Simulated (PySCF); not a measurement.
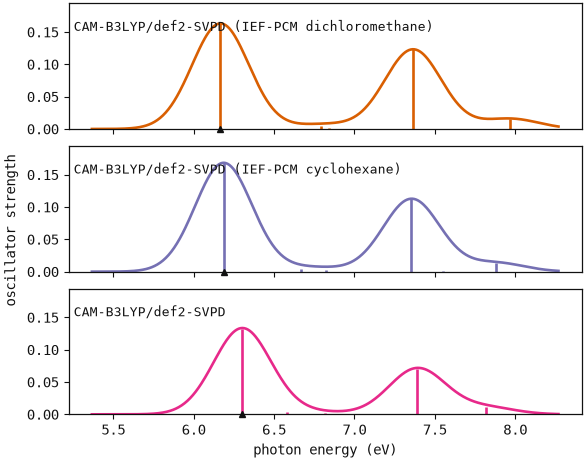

Vertical TDDFT spectra of C₄H₅NO (4-methyloxazole), SMILES Cc1cocn1 at one geometry and several levels (PySCF 2.14.0, at a PBE0-D3(BJ)/def2-SVP geometry (no frequency check)); sticks with Gaussians of 1/e half-width 0.25 eV, the triangle marks S1, which has the same leading orbital pair at all these levels. Only the lowest states were computed, so the high end is incomplete.

> Order the levels by their S1 energy.

From lowest to highest: CAM-B3LYP/def2-SVPD (IEF-PCM dichloromethane) 6.17 eV, CAM-B3LYP/def2-SVPD (IEF-PCM cyclohexane) 6.19 eV, CAM-B3LYP/def2-SVPD 6.30 eV; a spread of 0.13 eV.

Limits of at least one run: core orbitals are frozen in the response.

Run times: 3 timed runs behind this (TDDFT CAM-B3LYP/def2-SVPD; inputs of 11 atoms) took 39 to 43 s of wall time each, on one thread of Intel Xeon at 2.5 GHz. The hosts were shared with other jobs.
